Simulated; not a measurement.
**Generalised stacking fault on (111) (glide set) of a GaP-AlP solid solution (72 atoms): repeated cells from small to large**

Wanted: cost and convergence against size for generalised stacking fault on (111) (glide set) of a GaP-AlP solid solution (72 atoms).

Main program and level: unnamed code; Kohn-Sham DFT, PBE, PAW (set soft_2), plane waves.

### 1. Starting point

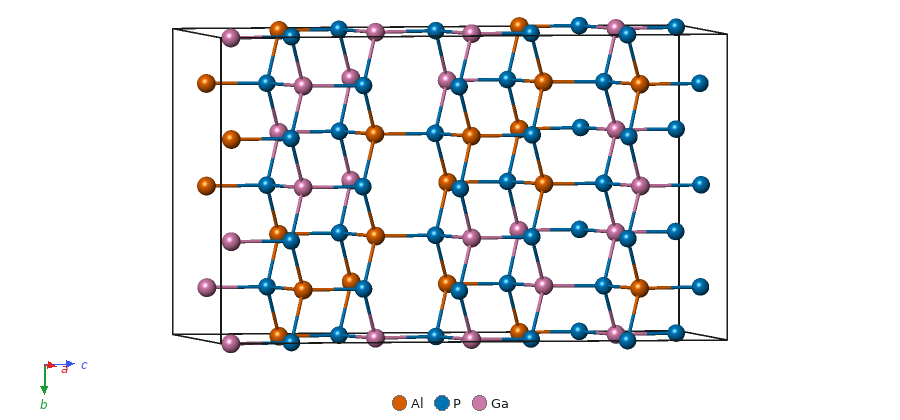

The starting structure, seen from the side, with the c axis across the page (aluminium orange, phosphorus blue, gallium pink). Some periodic images of atoms are drawn too.

The cell holds 72 atoms: 18 Al, 36 P and 18 Ga. Cell: a = 6.683 Å, b = 11.576 Å, c = 19.305 Å, α = 90.0°, β = 81.7°, γ = 90.0°. It derives from GaP and AlP. Zinc-blende GaP lattice (a = 5.4569 Å, the value set for the mixture), cell with z along [111], 1 x 3 x 2 periods; the third cell vector is tilted by 0.417 of 1/2[11-2] and lengthened by 0.2 Å, so the cell holds one fault (glide set); displaced by a Gaussian of 0.01 Å; 18 of 36 Ga sites given to Al at random (lattice constant by Vegard's rule between GaP and AlP).

Limits known from the start: The host structure and its lattice constant were typed by rule, without a check against the phase diagram.

### 2. Plane waves, typed cell on a dense mesh

The typed cell on a k-mesh is the yardstick: it samples like Γ on the cell repeated as often as the mesh has points along each axis. Its own convergence isn't tested.

File input.yaml:

```yaml
crystal:
  lattice:
    - [6.68331, 0.0, 0.0]
    - [0.0, 11.57583, 0.0]
    - [2.78473, 0.0, 19.10326]
  atoms:
    - { symbol: Al, position: [0.49153, 0.16469, 0.0197] }
    - { symbol: P, position: [0.44334, 0.16679, 0.14378] }
    - { symbol: Ga, position: [0.7546, 0.16707, 0.18567] }
    - { symbol: P, position: [0.70708, 0.16841, 0.30947] }
    - { symbol: Ga, position: [0.99255, 0.00086, 0.0202] }
    - { symbol: P, position: [0.93557, 0.99994, 0.14529] }
    - { symbol: Al, position: [0.25699, 0.00026, 0.18533] }
    - { symbol: P, position: [0.20374, 0.99992, 0.30897] }
    - { symbol: Ga, position: [0.51885, 0.00057, 0.35109] }
    - { symbol: P, position: [0.46875, 0.99819, 0.47508] }
    - { symbol: Al, position: [0.49086, 0.50025, 0.01993] }
    - { symbol: P, position: [0.43977, 0.50019, 0.14412] }
    - { symbol: Ga, position: [0.75422, 0.49929, 0.18554] }
    - { symbol: P, position: [0.70489, 0.49907, 0.30821] }
    - { symbol: Al, position: [0.99252, 0.33292, 0.0212] }
    - { symbol: P, position: [0.93855, 0.3325, 0.14419] }
    - { symbol: Ga, position: [0.25581, 0.33346, 0.18511] }
    - { symbol: P, position: [0.20494, 0.33304, 0.30974] }
    - { symbol: Al, position: [0.5207, 0.33354, 0.34983] }
    - { symbol: P, position: [0.47225, 0.33383, 0.47335] }
    - { symbol: Ga, position: [0.02172, 0.16518, 0.34972] }
    - { symbol: P, position: [0.96954, 0.16589, 0.47316] }
    - { symbol: Ga, position: [0.28312, 0.16698, 0.51505] }
    - { symbol: P, position: [0.23278, 0.16713, 0.63881] }
    - { symbol: Al, position: [0.55168, 0.16577, 0.67972] }
    - { symbol: P, position: [0.49639, 0.16812, 0.80432] }
    - { symbol: Ga, position: [0.78523, 0.99898, 0.51551] }
    - { symbol: P, position: [0.73274, 0.00038, 0.63795] }
    - { symbol: Al, position: [0.05043, 0.99979, 0.68001] }
    - { symbol: P, position: [0.99861, 0.99964, 0.80309] }
    - { symbol: Ga, position: [0.31564, 0.00029, 0.84556] }
    - { symbol: P, position: [0.26333, 0.99913, 0.9693] }
    - { symbol: Ga, position: [0.49117, 0.83227, 0.02075] }
    - { symbol: P, position: [0.43967, 0.83227, 0.14452] }
    - { symbol: Al, position: [0.75725, 0.834, 0.18553] }
    - { symbol: P, position: [0.70354, 0.83366, 0.3098] }
    - { symbol: Ga, position: [0.99126, 0.66708, 0.0211] }
    - { symbol: P, position: [0.94028, 0.66769, 0.14438] }
    - { symbol: Al, position: [0.25372, 0.66656, 0.18487] }
    - { symbol: P, position: [0.20519, 0.66552, 0.30996] }
    - { symbol: Al, position: [0.52477, 0.66677, 0.35088] }
    - { symbol: P, position: [0.46939, 0.66695, 0.47434] }
    - { symbol: Ga, position: [0.02262, 0.4993, 0.34953] }
    - { symbol: P, position: [0.96909, 0.49988, 0.47545] }
    - { symbol: Al, position: [0.28387, 0.49997, 0.51595] }
    - { symbol: P, position: [0.23371, 0.50024, 0.63909] }
    - { symbol: Al, position: [0.54917, 0.49908, 0.68094] }
    - { symbol: P, position: [0.49751, 0.50033, 0.80384] }
    - { symbol: Al, position: [0.78534, 0.33394, 0.51502] }
    - { symbol: P, position: [0.7343, 0.3328, 0.63998] }
    - { symbol: Al, position: [0.05043, 0.33503, 0.67968] }
    - { symbol: P, position: [0.99929, 0.33295, 0.80581] }
    - { symbol: Ga, position: [0.31331, 0.3315, 0.84581] }
    - { symbol: P, position: [0.26596, 0.33201, 0.96894] }
    - { symbol: Al, position: [0.81295, 0.16751, 0.84539] }
    - { symbol: P, position: [0.7623, 0.16751, 0.96848] }
    - { symbol: Al, position: [0.01746, 0.83139, 0.35079] }
    - { symbol: P, position: [0.969, 0.83433, 0.47359] }
    - { symbol: Al, position: [0.28304, 0.83207, 0.51549] }
    - { symbol: P, position: [0.23204, 0.83381, 0.63928] }
    - { symbol: Ga, position: [0.54778, 0.83262, 0.68084] }
    - { symbol: P, position: [0.49643, 0.83534, 0.80375] }
    - { symbol: Ga, position: [0.78231, 0.66741, 0.51579] }
    - { symbol: P, position: [0.73448, 0.66631, 0.6391] }
    - { symbol: Ga, position: [0.05201, 0.66597, 0.67865] }
    - { symbol: P, position: [0.99642, 0.66618, 0.8038] }
    - { symbol: Ga, position: [0.31536, 0.66634, 0.84504] }
    - { symbol: P, position: [0.26407, 0.66693, 0.96825] }
    - { symbol: Ga, position: [0.81547, 0.50025, 0.84606] }
    - { symbol: P, position: [0.7613, 0.49922, 0.97104] }
    - { symbol: Al, position: [0.81777, 0.83486, 0.84413] }
    - { symbol: P, position: [0.7623, 0.83301, 0.96964] }
kpoints:
  mp_grid: { grid: [5, 3, 2] }
hamiltonian:
  xc: pbe
scf:
  occupations: { method: gaussian, width: 0.025 }
output:
  forces: true
  stress: true
  populations: true
  dos:
    method: { smearing: { sigma: 0.1 } }
    de: 0.1
    projected: { site_lists: { Al: [Al], Ga: [Ga], P: [P] } }
  eigenvalues: true
```

Started as:

```sh
> dft run input.yaml --threads 4 --pin off --max-ram 8192MiB --backend cpu --events-out ev --progress --plain --runs-dir out
```

Numbers of over 12 decimals in the logs are rounded to 6 here.

The program printed:

```text
Engine: dft, aarch64-unknown-linux-gnu
Pseudopotentials: kind: paw
Pseudopotential: Al, paw, valence charge 3, recommended cutoff 420 eV (normal), Al.paw
Pseudopotential: P, paw, valence charge 5, recommended cutoff 420 eV (normal), P.paw
Pseudopotential: Ga, paw, valence charge 13, recommended cutoff 420 eV (normal), Ga.paw
[... 5 lines on functional and potentials left out ...]
Crystal: 72 atoms, lattice volume = 1477.921 Å³
Basis set: ecut = 420 eV, 28913 PW (Γ), exchange–correlation on 90×160×270 points (8 copies of the dense FFT grid, shifted against one another)
Bands: 306, of which v1, the nominal top of the filled ones, is band 234 counted from 1 (233 counted from 0)
Symmetry: 1 space group operations
Space group: P1 (ITA 1), of the structure as read, at distance tolerance 1.1e-4 Å
k-points: 16 of 30 (time reversal used)
[... 7 lines on functional and potentials left out ...]
Initial density: superposition of atomic densities (neutral atoms: chi_scale 0, normalization atom), corrected by the library's trained network
Initial wavefunctions: pseudopotential atomic-orbital guess
Functional: x = pbe(κ = 0.804, μ = 0.219515), c = pbe(β = 0.066725)
SCF iter   1: F=—  HF=-105000.909991 eV  |F-HF|=—  |Δ(HF+E_count)|=         —  Δρ=1.52e-3  dr2=1.68e-1  ethr=1.77e-3  ⟨swp⟩=8.0  Hψ=22807  notcnv=0  defer=449
preconditioner: auto → Resta (q_TF=auto, 2.252 Å⁻¹)  ε∞=3.9  [insulator: Δε(μ)=0.781 eV  Ē_g=12.172 eV  σ=0.025 eV  W_gap=1.00  n_scr=286 (ndim 8)  ℏωp=20.9 eV  f_vac=0.000  D(μ)=0.00/eV (n_scr^D=0)  ε∞_Penn≈3.9]
SCF iter   2: F=—  HF=-105000.899600 eV  |F-HF|=—  |Δ(HF+E_count)|=   1.04e-2  Δρ=8.13e-4  dr2=1.66e-2  ethr=3.58e-5  ⟨swp⟩=2.8  Hψ=9498  notcnv=0  defer=1054
SCF iter   3: F=—  HF=-105000.898045 eV  |F-HF|=—  |Δ(HF+E_count)|=   1.55e-3  Δρ=3.83e-4  dr2=3.98e-3  ethr=3.56e-6  ⟨swp⟩=2.0  Hψ=5145  notcnv=0  defer=1054
SCF iter   4: F=—  HF=-105000.898539 eV  |F-HF|=—  |Δ(HF+E_count)|=   4.94e-4  Δρ=1.19e-4  dr2=5.69e-4  ethr=8.51e-7  ⟨swp⟩=2.1  Hψ=6627  notcnv=0  defer=1054
SCF iter   5: F=—  HF=-105000.898612 eV  |F-HF|=—  |Δ(HF+E_count)|=   7.28e-5  Δρ=5.47e-5  dr2=9.68e-5  ethr=1.22e-7  ⟨swp⟩=2.4  Hψ=7598  notcnv=0  defer=1054
SCF iter   6: F=—  HF=-105000.898638 eV  |F-HF|=—  |Δ(HF+E_count)|=   2.56e-5  Δρ=1.72e-5  dr2=7.11e-6  ethr=2.07e-8  ⟨swp⟩=2.2  Hψ=8056  notcnv=0  defer=1054
SCF iter   7: F=—  HF=-105000.898643 eV  |F-HF|=—  |Δ(HF+E_count)|=   5.53e-6  Δρ=6.11e-6  dr2=1.43e-6  ethr=1.52e-9  ⟨swp⟩=2.4  Hψ=7550  notcnv=0  defer=1054
SCF iter   8: F=—  HF=-105000.898644 eV  |F-HF|=—  |Δ(HF+E_count)|=   6.48e-7  Δρ=2.65e-6  dr2=1.20e-7  ethr=3.06e-10  ⟨swp⟩=2.1  Hψ=7784  notcnv=0  defer=1054
SCF iter   9: F=-105000.898644 eV  HF=-105000.898644 eV  |F-HF|=2.92e-9  |Δ(HF+E_count)|=   9.71e-9  Δρ=9.48e-7  dr2=2.17e-8  ethr=2.14e-11  ⟨swp⟩=14.6  Hψ=31811  notcnv=0
SCF 1 converged in 9 iterations: F = -105000.898644 eV  dr2 = 2.17e-8
  greatest PAW one-centre occupation: 0.995 electrons in one spin orbital (limit 2), on the Ga atom at site 4 (counted from 0), in its partial waves of l = 2
SCF converged after 9 iterations
Free energy (F): -105000.898644 eV
Harris-Foulkes:  -105000.898644 eV  (|F-HF|=2.92e-9)
Internal energy: -105000.898644 eV  (E = F + TS)
E sigma→0 (E₀):  -105000.898644 eV
Fermi energy:    7.188398 eV
--- Per-component energies (eV) ---
  E_band       = -1179.468342
  E_kinetic    = 5048.496879
  E_local      = -48394.226926  (includes V_loc(G=0)·N_el)
  E_nonlocal   = 9069.349554
  E_hartree    = 22301.993443
  E_xc         = -4182.622287
  E_vxc        = -3763.917091  (∫ρ·V_xc dr)
  E_paw        = -64714.458815  (= ΣΔE_a)
  E_vpaw       = -7743.170589  (= ΣTr[D̂ρ^β])
  E_aug_tail   = -0.001903  (compensation charges beyond the density's cutoff)
  E_ewald      = -24129.428589
  E_smearing   = -0.000000  (= −TS)
  E_closure    = 0.000000  (closes the sum)
  Σ components = -105000.898644   (vs F -105000.898644, Δ=0.00e0)
--- Forces (eV/Å), atoms counted from 1 ---
  atom   1  Al    -7.60611055    -0.06235809     2.56304705
  atom   2  P     -0.43605076    -0.03678486    -0.12357306
  atom   3  Ga     0.09181580    -0.02031210     0.14772207
  atom   4  P     -0.26730208    -0.23227253    -0.08117786
  atom   5  Ga    -7.44406408     0.01270820     2.79399067
  atom   6  P      0.22873846     0.12735523    -0.38397482
  atom   7  Al    -0.06390502     0.02159009    -0.07886021
  atom   8  P     -0.00500911    -0.28028227    -0.06670868
  atom   9  Ga     0.08920168     0.13170481     0.06174896
  atom  10  P     -0.10997591     0.16910480    -0.12106931
  atom  11  Al    -8.31277553     0.02593871     2.77771561
  atom  12  P     -0.21378500     0.03534607    -0.17325394
  atom  13  Ga     0.11084846     0.08863817    -0.14132586
  atom  14  P      0.05033963     0.13260184     0.18454412
[...]
atom  71  Al    -0.30864702    -0.20047948     0.37621297
  atom  72  P      7.52290475     0.06190037    -2.80117126
  max |Σ_I F_I| component: 4.36e-5 eV/Å
--- Stress (GPa, compression-positive) ---
        7.610730      -0.049022      -4.951718
       -0.049021       1.230897       0.033001
       -4.951707       0.033001       3.073940
  P = ⅓ Tr σ = 3.9719 GPa (39.719 kbar)
--- Band table (eV; the first three rows and the last of 16) ---
  k-point 0: bands = ["-8.9873", "-8.9444", "-8.9002", "-8.6341", [... 290 levels ...], "10.7158", "10.7385", "10.7523", "10.7743", "10.8015", "10.8093", "10.8885", "10.9705", "10.9864", "11.0865", "11.1182", "11.1470"]
[...]
--- Löwdin populations: 72 sites ---
  site symbol       q [e]
     0     Al      2.5416
     1      P      5.1726
     2     Ga     12.9351
[...]
71      P      5.1448
  spilling = 0.004514 (of n_electrons = 468.000000)
```

Elapsed: 11 min, on 4 threads of Arm Neoverse V1, shared host; peak memory 5.9 GiB.

The program notes that it cut back its work space to fit the memory limit.

Read from the output:

| Item | Value |
| --- | --- |
| free energy | -105000.8986 eV |
| free energy per atom | -1458.3458 eV/atom |
| SCF cycles | 9 |
| pressure | 3.972 GPa |
| r.m.s. force component | 1.862 eV/Å |
| longest force | 8.928 eV/Å |
| Fermi energy | 7.188 eV |
| gap (highest filled to lowest empty level) | 0.6642 eV |
| spilling of the projection | 0.004514 |

The r.m.s. force component of 1.9 eV/Å sets the scale for the differences below.

### 3. Plane waves, 72 atoms

The typed cell is solved at Γ alone, the coarsest sampling of the series.

input.yaml, the sections that differ from step 2:

```yaml
kpoints:
  mp_grid: { grid: [1, 1, 1] }
output:
  forces: true
# crystal, hamiltonian, scf: as in step 2
```

The program printed:

```text
[...]
Crystal: 72 atoms, lattice volume = 1477.921 Å³
Basis set: ecut = 420 eV, 28913 PW (Γ), exchange–correlation on 90×160×270 points (8 copies of the dense FFT grid, shifted against one another)
Bands: 306, of which v1, the nominal top of the filled ones, is band 234 counted from 1 (233 counted from 0)
Symmetry: 1 space group operations
[...]
k-points: 1
[...]
SCF iter   1: F=—  HF=-104999.327842 eV  |F-HF|=—  |Δ(HF+E_count)|=         —  Δρ=2.53e-3  dr2=2.29e-1  ethr=1.77e-3  ⟨swp⟩=8.0  Hψ=1412  notcnv=0  defer=23
[...]
SCF iter   3: F=—  HF=-104999.304590 eV  |F-HF|=—  |Δ(HF+E_count)|=   3.43e-3  Δρ=5.59e-4  dr2=1.07e-2  ethr=9.36e-6  ⟨swp⟩=2.0  Hψ=335  notcnv=0  defer=32
automatic band count: iteration 3 solves 271 bands in place of 306: the levels show a gap, and the empty bands left out lie too high to hold charge; the band table lists the bands solved (type scf.n_extra_bands for more)
SCF iter   4: F=—  HF=-104999.305221 eV  |F-HF|=—  |Δ(HF+E_count)|=   6.31e-4  Δρ=1.49e-4  dr2=7.56e-4  ethr=2.28e-6  ⟨swp⟩=3.0  Hψ=554  notcnv=0  defer=32
[...]
SCF iter   9: F=-104999.305581 eV  HF=-104999.305581 eV  |F-HF|=7.17e-9  |Δ(HF+E_count)|=   1.66e-7  Δρ=1.08e-6  dr2=4.11e-8  ethr=2.14e-11  ⟨swp⟩=5.0  Hψ=880  notcnv=0
SCF 1 converged in 9 iterations: F = -104999.305581 eV  dr2 = 4.11e-8
[...]
SCF converged after 9 iterations
Free energy (F): -104999.305581 eV
[...]
Internal energy: -104999.305581 eV  (E = F + TS)
E sigma→0 (E₀):  -104999.305581 eV
Fermi energy:    7.251308 eV
[...]
Σ components = -104999.305581   (vs F -104999.305581, Δ=0.00e0)
--- Forces (eV/Å), atoms counted from 1 ---
  atom   1  Al    -7.39985599    -0.06269510     2.57202585
  atom   2  P     -0.25359083    -0.10494249    -0.19087156
  atom   3  Ga    -0.11242395    -0.05656392     0.23202811
  atom   4  P     -0.08327089    -0.22587141    -0.12851925
[...]
atom  72  P      7.27463954     0.07686428    -2.86449122
  max |Σ_I F_I| component: 1.12e-4 eV/Å
```

Wall time 12 s (4 threads); peak memory 1.6 GiB.

The energy lies 22.1 meV/atom above the dense-mesh reference.

### 4. Support functions, 72 atoms

The typed cell is solved at Γ alone, now in support functions.

This step: Kohn-Sham DFT, PBE, PAW (set soft_2), localised support functions (medium).

input.yaml, as its differences from that of step 3:

```diff
@@ -13,2 +13,5 @@
   occupations: { method: gaussian, width: 0.025 }
+  eigensolver: { kind: { support_functions: { accuracy: medium } } }
+  mixing: { beta: 0.4 }
+  max_iter: 150
 output:
```

The job ended after 1.7 min (4 threads; peak memory 3 GiB).

The program notes that the band table was not solved further than the SCF left it, no search for missed states was made and it switched symmetry off.

It converged in 13 SCF cycles; the log is left out.

The energy lies 21.3 meV/atom above the dense-mesh reference, and 0.86 meV/atom below plane waves of the same size, an offset between the two bases that leaves the sampling error alike.

### 5. Plane waves, 144 atoms

The cell is repeated and solved at Γ in plane waves, whose cost grows towards the cube of the size.

This step: Kohn-Sham DFT, PBE, PAW (set soft_2), plane waves.

input.yaml, the sections that differ from step 4:

```yaml
crystal:
  lattice:
    - [6.68331, 0.0, 0.0]
    - [0.0, 11.57583, 0.0]
    - [2.78473, 0.0, 19.10326]
  atoms:
    [... the 72 atom lines of step 2 ...]
  supercell: [2, 1, 1]
scf:
  occupations: { method: gaussian, width: 0.025 }
# kpoints, hamiltonian, output: as in step 4
```

The program printed:

```text
[...]
Crystal: 144 atoms, lattice volume = 2955.842 Å³
Basis set: ecut = 420 eV, 57845 PW (Γ), exchange–correlation on 180×160×270 points (8 copies of the dense FFT grid, shifted against one another)
Bands: 612, of which v1, the nominal top of the filled ones, is band 468 counted from 1 (467 counted from 0)
Symmetry: 2 space group operations
[...]
k-points: 1
[...]
SCF iter   1: F=—  HF=-209996.539579 eV  |F-HF|=—  |Δ(HF+E_count)|=         —  Δρ=2.10e-3  dr2=3.58e-1  ethr=1.77e-3  ⟨swp⟩=8.0  Hψ=2882  notcnv=0  defer=52
[...]
SCF iter   8: F=-209996.528335 eV  HF=-209996.528336 eV  |F-HF|=5.43e-8  |Δ(HF+E_count)|=   1.56e-6  Δρ=2.43e-6  dr2=2.50e-7  ethr=1.07e-10  ⟨swp⟩=5.0  Hψ=1648  notcnv=0
SCF 1 converged in 8 iterations: F = -209996.528335 eV  dr2 = 2.50e-7
[...]
SCF converged after 8 iterations
Free energy (F): -209996.528335 eV
[...]
Internal energy: -209996.528335 eV  (E = F + TS)
E sigma→0 (E₀):  -209996.528335 eV
Fermi energy:    7.268388 eV
[...]
Σ components = -209996.528335   (vs F -209996.528335, Δ=0.00e0)
--- Forces (eV/Å), atoms counted from 1 ---
  atom   1  Al    -7.53984388    -0.05578250     2.56127338
  atom   2  P     -0.42901546    -0.02876241    -0.11867487
  atom   3  Ga     0.06912852    -0.04304195     0.16593010
  atom   4  P     -0.25708591    -0.26506638    -0.08249695
  atom   5  Ga    -7.37252817     0.01956064     2.79866111
  atom   6  P      0.21514040     0.14269556    -0.36740525
  [... forces on the other 138 atoms ...]
  max |Σ_I F_I| component: 1.07e-4 eV/Å
```

Elapsed: 53 s, on 4 threads; peak memory 4.4 GiB; 3.4 min of CPU time.

The program repeats the typed cell 2×1×1 times, 144 atoms in all; totals in the log are those of the whole repeated cell, and force differences are taken after averaging over the copies of each atom.

The energy lies 36.6 meV/atom above the dense-mesh reference.

[end of part 1 of 2]

[Logs are printed without paths, hosts, clocks, repeated set-up lines and the standing remarks that a program may print on its own settings, such as how far it seeks lower states.]

[Hosts, paths, dates, database ids (printed as entryN), source tags and the programs' standing remarks are cut or masked in the printed files.]
